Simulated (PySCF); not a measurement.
**C6H14SSi (SMILES CCCS[SiH]1CCC1): density, localisation and related maps**

The calculation's input:

```
{"job": {"kind": "nmr", "xc": "PBE0", "basis": "pcSseg-1"}, "charge": 0, "multiplicity": 1}
C     -3.190792    -0.275923     1.026731
C     -2.376595    -0.311860    -0.259113
C     -1.659255     1.001422    -0.523854
S     -0.462205     1.461135     0.783591
Si     0.991604    -0.101676     0.559538
C      1.714742    -0.417832    -1.179096
C      3.138447    -0.272021    -0.609344
C      2.821345     0.384331     0.746980
H     -3.962486     0.488193     0.965967
H     -2.547406    -0.044348     1.872315
H     -3.667420    -1.236806     1.202986
H     -1.642514    -1.120214    -0.210967
H     -3.037526    -0.510570    -1.107407
H     -2.368460     1.828023    -0.546902
H     -1.117178     0.969065    -1.468411
H      0.565352    -1.297594     1.290926
H      1.524750    -1.373222    -1.661033
H      1.492895     0.365942    -1.901950
H      3.588921    -1.252075    -0.460198
H      3.804668     0.315740    -1.239317
H      3.373612    -0.036733     1.581532
H      3.005093     1.456408     0.735391
```

Command:

```sh
OMP_NUM_THREADS=1 python probes_run.py task.json out
```

Geometry: GFN2-xTB.

All numbers below come from PySCF 2.14.0, PBE0/pcSseg-1, SCF density, gas phase, non-relativistic.

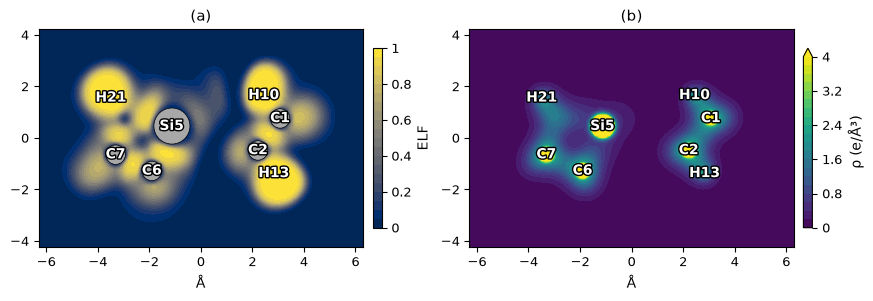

Figure 1. (a) ELF; (b) total electron density on the plane of atoms Si5, C6 and C7. Grey discs cover the atomic cores in the ELF map.

**Describe what can be read from this map.**

The section cuts through C, Si and H sites.
C–C (1.52 Å): ρ is about 1.6 e/Å³ halfway; the ELF peaks at about 0.95 between the atoms: localised, covalent bonding.
C–Si (1.91 Å): ρ is about 0.89 e/Å³ halfway; the ELF peaks at about 0.95 between the atoms, as expected for a shared electron pair.
C–H (1.09 Å): ρ is about 2 e/Å³ halfway; the ELF climbs to about 1 towards the hydrogen, as it does in any bond to H: a covalent bond by its length.

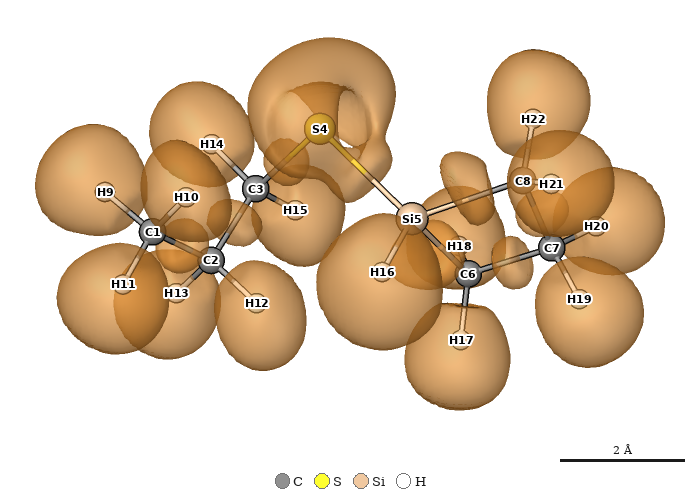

Figure 2. Isosurface of the electron localisation function at 0.8 (orange), seen from one side. Only the valence region is drawn (cores and ρ < 0.01 e/Å³ removed).

**Describe the localisation domains.**

At this value the surface marks out four regions between bonded C–C atoms (shared pairs), one region between bonded C–S atoms (shared pairs), two regions between bonded C–Si atoms (shared pairs), 14 regions around hydrogen nuclei and one region on S in which the atom's valence shell and bonds are merged.


 C–S (1.83 Å): the ELF peaks at about 0.90 between the atoms: localised, covalent bonding.

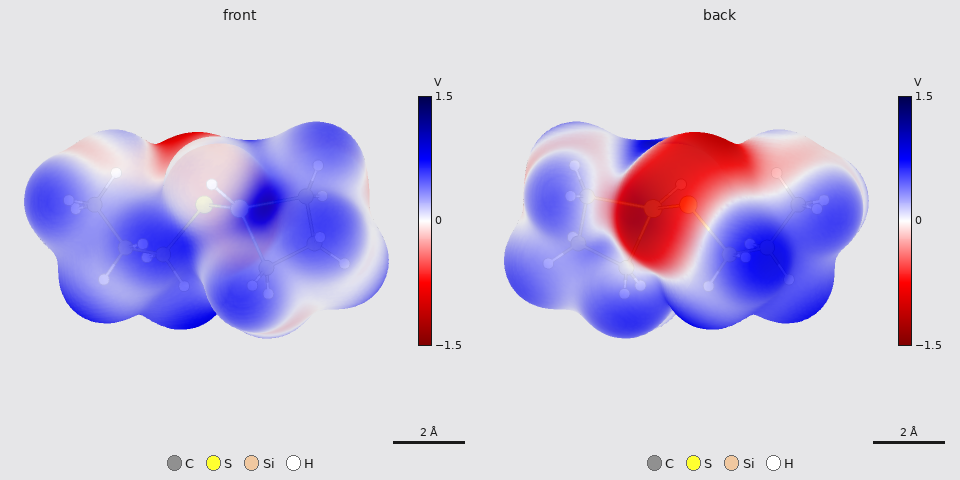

Figure 3. The electrostatic potential painted on the density surface at 0.002 e/bohr³, seen from the front and from behind; red is negative and blue positive.

**Where is the surface potential most negative and most positive?**

The most negative region (about −1.1 V) lies over S4, the most positive (about +0.9 V) over Si5.

**What dipole moment does the calculation give?**

Its dipole moment is 1.68 D.

The PBE0/pcSseg-1 NMR shielding run behind this (22 atoms in its input) took 78 s of wall time on one thread of Intel Xeon Platinum 8488C, with a peak memory of 1 GiB. The host was shared with other jobs, which can slow a run.
